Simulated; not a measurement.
**NH3: density, localisation and related maps**

```
atom    x (Å)    y (Å)    z (Å)
   N  -0.0699   0.2495   0.1109
   H   0.4905  -0.3018   0.7492
   H  -0.8875  -0.3019  -0.1189
   H   0.4669   0.3543  -0.7412
```

Geometry: PBE0-D4/def2-TZVP.

The calculation used RKS PBE0-D4/def2-TZVPP.

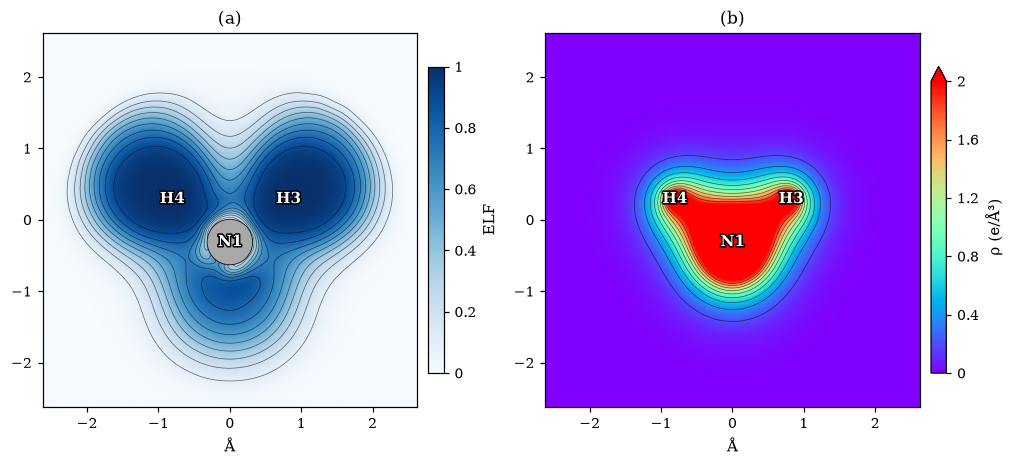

Figure 1. (a) ELF; (b) electron density on the plane of atoms H3, N1 and H4. Grey discs cover the atomic cores in the ELF map.

> Interpret the plot.

- The section cuts through N and H sites.
- N–H (1.01 Å): ρ is about 2.9 e/Å³ halfway; the ELF climbs to about 1 towards the hydrogen, as it does in any bond to H: a covalent bond by its length.

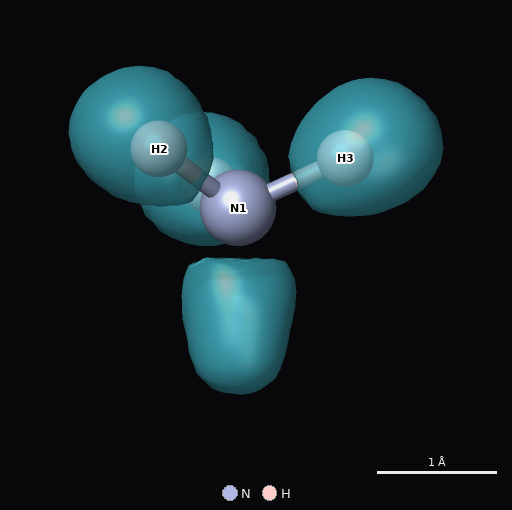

Figure 2. Isosurface of the electron localisation function at 0.9 (cyan), seen from one side. Core shells and regions of very low density are left out.

> Describe the localisation domains.

The ELF exceeds this value in three regions around hydrogen nuclei and one lobe on N, pointing away from the bonds (lone pairs).

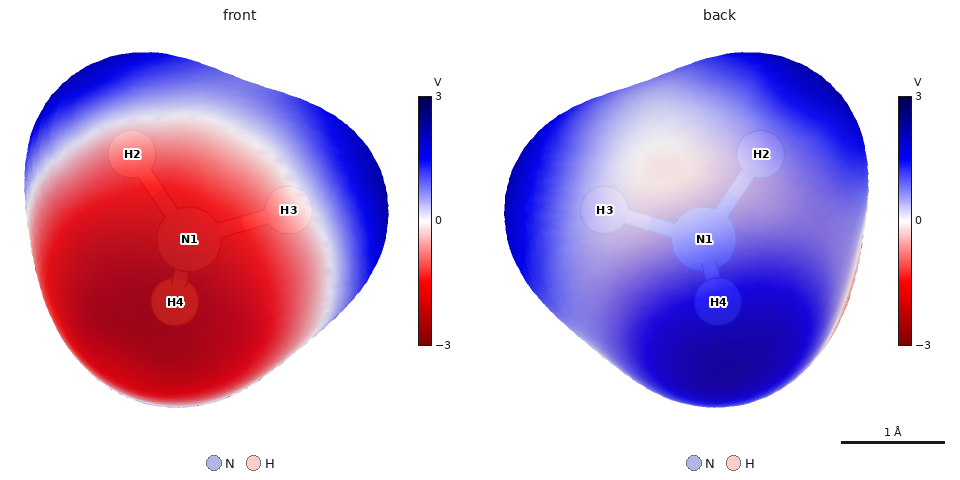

Figure 3. The molecular electrostatic potential painted on the density surface at 0.004 e/bohr³, seen from the front and from behind; red is negative and blue positive.

> Where is the surface potential most negative and most positive?

The most negative region (about −2.4 V) lies over N1, the most positive (about +2.1 V) over H2, H3 and H4. N1 is a likely acceptor of a hydrogen bond.

Timing: a run of the PBE0-D4/def2-TZVPP single point behind this (4 atoms in its input) took 0.46 s (wall time) on 2 threads of AMD EPYC 7R13. The command was `dft run in.yaml --threads 2 --pin off --events-out ev --progress --plain --max-ram 32768MiB --backend cpu`. The host was shared, and the program was a development build.
